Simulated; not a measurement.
```xyz
6
Lattice="5.0456 0.0000 0.0000 -2.5228 4.3697 0.0000 0.0000 0.0000 4.0278" Properties=species:S:1:pos:R:3 pbc="T T T"
Li    2.5228    0.0000    2.0139
Li    1.2614    2.1848    2.0139
Li   -1.2614    2.1848    2.0139
Cu   -0.0003    2.9132    0.0000
Cu    2.5226    1.4564    0.0000
Ce    0.0000    0.0000    0.0000
```

Space group P6/mmm; built by placing these elements on a known structure type; computed pressure about 10 GPa in this cell; computed without spin polarisation; no Hubbard U on the f states and no spin–orbit coupling.

Level of theory: DFT, PAW plane waves, PBE.

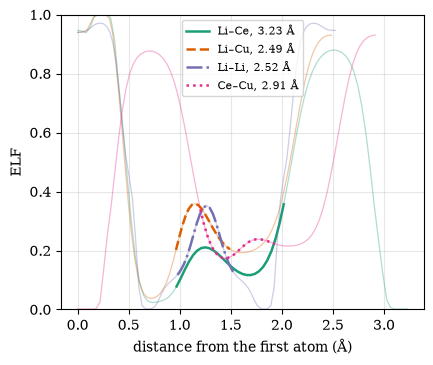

Li₃CeCu₂. Electron localisation function along straight lines between neighbouring atoms. Thin, pale parts lie inside the atomic spheres.

Core electrons are frozen (PAW), and the valence fields are smoothed inside the atomic spheres.

Q: Compare the contacts.

A: Li–Ce (3.23 Å): the ELF is about 0.10 at the midpoint; no localised pair shows between them.
Li–Cu (2.49 Å): the ELF is about 0.35 at the midpoint.
Li–Li (2.52 Å): the ELF is about 0.35 at the midpoint.
Ce–Cu (2.91 Å): the ELF is about 0.15 at the midpoint: no localised pair shows between them.

Time and hardware: the run behind this (6 atoms in its input) took 66 s on one thread (processor not recorded). The program was a development build.
